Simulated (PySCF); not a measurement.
# Atomic calculation, with input and output: In⁻

- system: In⁻, configuration 1s2 2s2 2p6 3s2 3p6 3d10 4s2 4p6 4d10 5s2 5p2, multiplicity 3.
- method: unrestricted MN15, ANO-RCC-VTZP, spin-free X2C-1e, Gaussian nucleus (PySCF)

**The input**
```python
from pyscf import gto, scf, dft, mp, cc
import basis_set_exchange as bse
mol = gto.M(atom="In 0 0 0", charge=-1, spin=2, symmetry="D2h",
            basis=gto.basis.parse(bse.get_basis("ANO-RCC-VTZP", elements=["In"], fmt="nwchem")),
            nucmod="G")
mf = dft.UKS(mol, xc="MN15").sfx2c1e()
mf.irrep_nelec = {'Ag': (9, 9), 'B1g': (2, 2), 'B2g': (2, 2), 'B3g': (2, 2), 'B1u': (4, 3), 'B2u': (4, 3), 'B3u': (3, 3)}
mf.kernel()
```

The script is an equivalent of what the driver set up; the driver started from orbitals of its own, so the log can be shorter than this script's would be, and it computed the properties (radii, ⟨L²⟩, response) afterwards. It held the occupations shell by shell, which the script's counts by irreducible representation don't always enforce.

**Log (extracts)**
```
damping factor = 0
level_shift factor = 0
DIIS = <class 'pyscf.scf.diis.CDIIS'>
diis_start_cycle = 1
diis_space = 10
diis_damp = 0
SCF conv_tol = 1e-09
SCF conv_tol_grad = None
number electrons alpha = 26  beta = 24
XC functionals = MN15
    H. S. Yu, X. He, S. L. Li, and D. G. Truhlar.,  Chem. Sci. 7, 5032-5051 (2016)
    H. S. Yu, X. He, S. L. Li, and D. G. Truhlar.,  Chem. Sci. 7, 5032-5051 (2016)
cycle= 1 E= -5884.85343575164  delta_E= -0.0426  |g|= 0.046  |ddm|= 0.187
cycle= 2 E= -5884.85369901182  delta_E= -0.000263  |g|= 0.00744  |ddm|= 0.0219
cycle= 3 E= -5884.85370889596  delta_E= -9.88e-06  |g|= 0.00584  |ddm|= 0.00746
cycle= 4 E= -5884.85371547547  delta_E= -6.58e-06  |g|= 0.000591  |ddm|= 0.00234
cycle= 5 E= -5884.85371567131  delta_E= -1.96e-07  |g|= 0.000124  |ddm|= 0.000781
cycle= 6 E= -5884.85371568079  delta_E= -9.48e-09  |g|= 1.98e-05  |ddm|= 0.000169
cycle= 7 E= -5884.85371568097  delta_E= -1.84e-10  |g|= 1.26e-06  |ddm|= 2.18e-05
converged SCF energy = -5884.85371568097  <S^2> = 2.0024581  2S+1 = 3.0016383
```

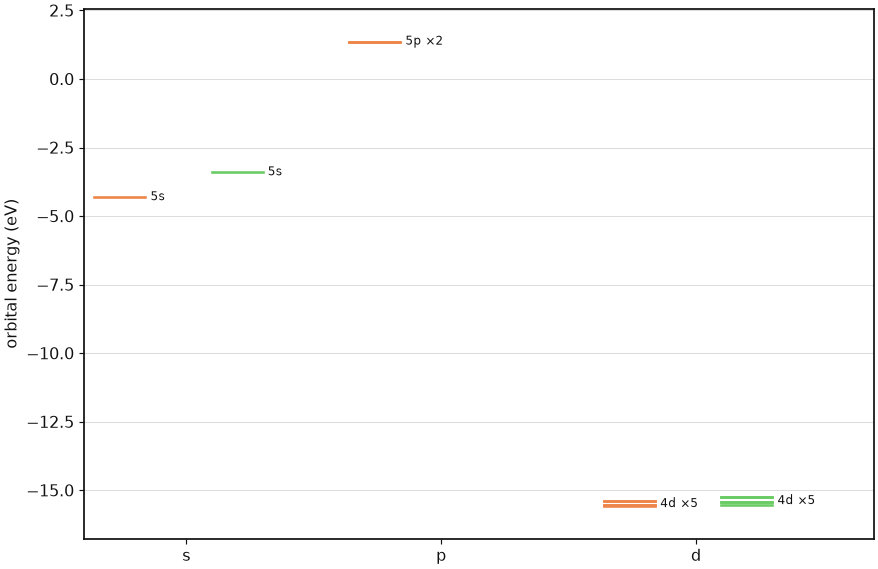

Orbital energies of the mean field, from the top down to −15.6 eV, by angular momentum, α spin at the left of each column and β at the right; ×n counts the orbitals under one label. The highest filled orbital is 5p α at 1.37 eV, the lowest empty one p α at 3.43 eV. A filled level above zero isn't a property of the atom (see the remarks).

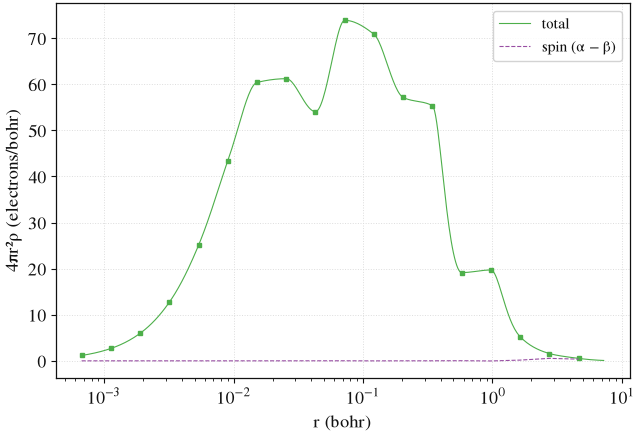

Spherically averaged radial density 4πr²ρ of the mean field and its spin part; markers are the stored points, which are sparse, and the line is a monotone interpolation between them. The largest stored value is 73.9 electrons/bohr at r = 0.072 bohr. Root-mean-square radii of the shells: 3s 0.377, 4s 0.910, 4p 0.991, 4d 1.30, 5s 2.95, 5p 4.32 bohr. That of 5p is set by the basis, since the level lies above zero.

**Key numbers**

```tsv
quantity	value
outcome	converged; a filled orbital lies above zero
total energy	−5884.8537 hartree
⟨S²⟩	2.002
⟨L²⟩	2.01
SCF iterations	7
hardware	1 CPU thread, shared host
CPU time	3.1 s (integrals apart)
```

**Notes**

The highest filled orbital (5p, 1.37 eV) lies above zero. That is common for anions, where the functional's self-interaction leaves the outer electrons unbound; only the finite basis holds them, so such levels depend on it. Radii and densities are those of the two-component orbitals, without the picture-change correction, so the innermost s shells come out slightly too small (about 1 % for 1s near Z = 40, more for heavier atoms).
